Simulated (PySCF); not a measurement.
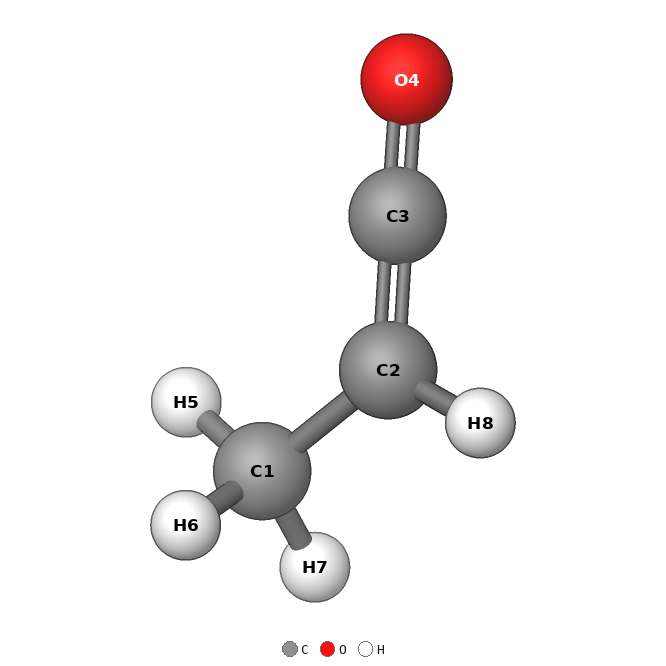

Numbered structure. Computed geometry: PBE0-D3(BJ)/def2-SVP optimisation. No frequency run is at hand to confirm it as a minimum.

Describe the coordination of atom 3.

Answer. C3 has 2 neighbours (C2 at 1.32, O4 at 1.16 Å); the arrangement is linear.

How are the neighbours of atom 1 arranged?

Answer. C1 has 4 neighbours (C2 at 1.50, H5 at 1.10, H6 at 1.10, H7 at 1.10 Å); the arrangement is tetrahedral.

Describe the coordination of atom 2.

Answer. C2 has 3 neighbours (C1 at 1.50, C3 at 1.32, H8 at 1.09 Å); the arrangement is trigonal planar.

Time and hardware: the PBE0-D3(BJ)/def2-SVP geometry optimisation behind this (8 atoms in its input) took 13 s (wall time) on one thread of Arm Neoverse N1, with a peak memory of 0.31 GiB. The host was shared with other jobs.
